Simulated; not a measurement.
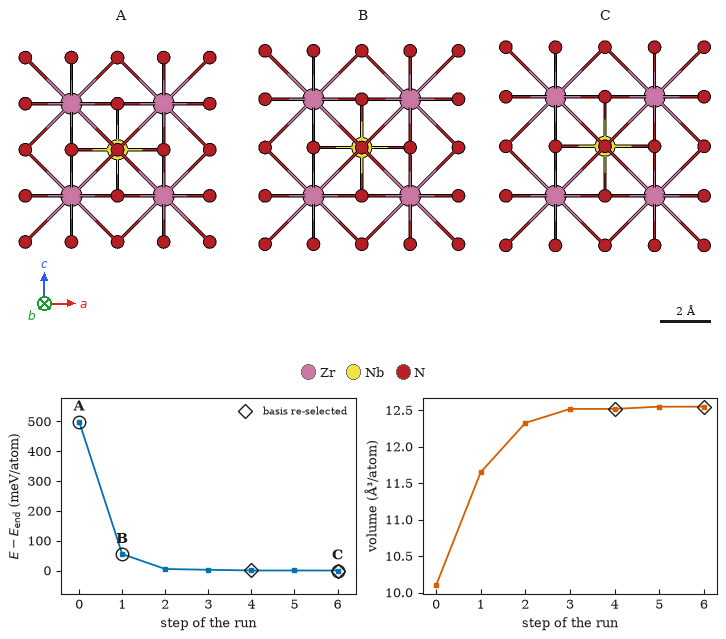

Frames of a relaxation of crystalline ZrNbN$_{3}$ (built on the cubic perovskite type) (coarse preliminary run), marked on the history of the run. The picture is a ball-and-stick view of the cell of the calculation, seen along the b axis.

Case: cubic perovskite type (Pm-3m, No. 221).

Theory: DFT r2SCAN, scalar-relativistic, plane waves, PAW.

The input:
```yaml
crystal:
  lattice:
    - [3.6959683475, 0.0, 0.0]
    - [0.0, 3.6959683475, 0.0]
    - [0.0, 0.0, 3.6959683475]
  atoms:
    - { symbol: Zr, position: [0.0, 0.0, 0.0] }
    - { symbol: Nb, position: [0.5, 0.5, 0.5] }
    - { symbol: "N", position: [0.0, 0.5, 0.5] }
    - { symbol: "N", position: [0.5, 0.0, 0.5] }
    - { symbol: "N", position: [0.5, 0.5, 0.0] }
basis:
  ecutwfc: 500
kpoints:
  mp_grid: { grid: [6, 6, 6] }
hamiltonian:
  xc: r2scan
scf:
  occupations: { method: gaussian, width: 0.1 }
  lower_state_search: "off"
output:
  forces: true
  stress: true
  eigenvalues: true
relax:
  adjacent_minimum: "off"
  f_tol: 0.04
  max_steps: 70
  cell: { stress_tol: 0.4 }
```

Run as
```bash
dft run input.yaml --threads 1 --pin off --max-ram 2560MiB --backend cpu --events-out ev --progress --plain --runs-dir out
```

> What happens along the run?

The atoms keep their places relative to the cell (all moves are under 0.005 Å). The volume changes by +24.3 %, with a = b = c 3.696 → 3.973 Å (+7.5 %). Among the contacts that change: Zr1–Nb2 3.201 → 3.441 Å, Zr1–N3 2.613 → 2.810 Å, Nb2–N3 1.848 → 1.987 Å. The space group stays Pm-3m (No. 221). After 4 accepted moves (6 points after the start) the energy has fallen by 500 meV per atom. All forces vanish by symmetry, so only the cell relaxes. Pressure: 77.19 GPa at the start and 0.01 GPa at the end. The SCF was repeated twice at an unchanged geometry on a basis and grid sized afresh for the cell, which shifted the energy by 2.3 meV per atom at most. Energy changes below include the shifts from bases selected anew. From step 0 to 1: volume +15.3 %, energy −444 meV per atom. From step 1 to 6: volume +7.7 %, energy −55.2 meV per atom.

```json
{"step": "0", "E − E(0), meV/atom": "0.00", "pressure, GPa": "77.19", "volume, Å³/atom": "10.098", "note": ""}
{"step": "1", "E − E(0), meV/atom": "-444.44", "pressure, GPa": "20.36", "volume, Å³/atom": "11.647", "note": ""}
{"step": "2", "E − E(0), meV/atom": "-494.54", "pressure, GPa": "4.26", "volume, Å³/atom": "12.324", "note": ""}
{"step": "3", "E − E(0), meV/atom": "-497.19", "pressure, GPa": "0.40", "volume, Å³/atom": "12.516", "note": ""}
{"step": "4", "E − E(0), meV/atom": "-499.54", "pressure, GPa": "0.59", "volume, Å³/atom": "12.516", "note": "same geometry, new basis"}
{"step": "5", "E − E(0), meV/atom": "-499.58", "pressure, GPa": "0.01", "volume, Å³/atom": "12.547", "note": ""}
{"step": "6", "E − E(0), meV/atom": "-499.59", "pressure, GPa": "0.01", "volume, Å³/atom": "12.547", "note": "same geometry, new basis"}
```

Run time: the r2SCAN cell relaxation behind this (5 atoms in its input) took 26 s on one thread of virtual AMD Turin (Zen 5), with a peak memory of 0.55 GiB. The host was shared, so the time is rough. The program was a development build.
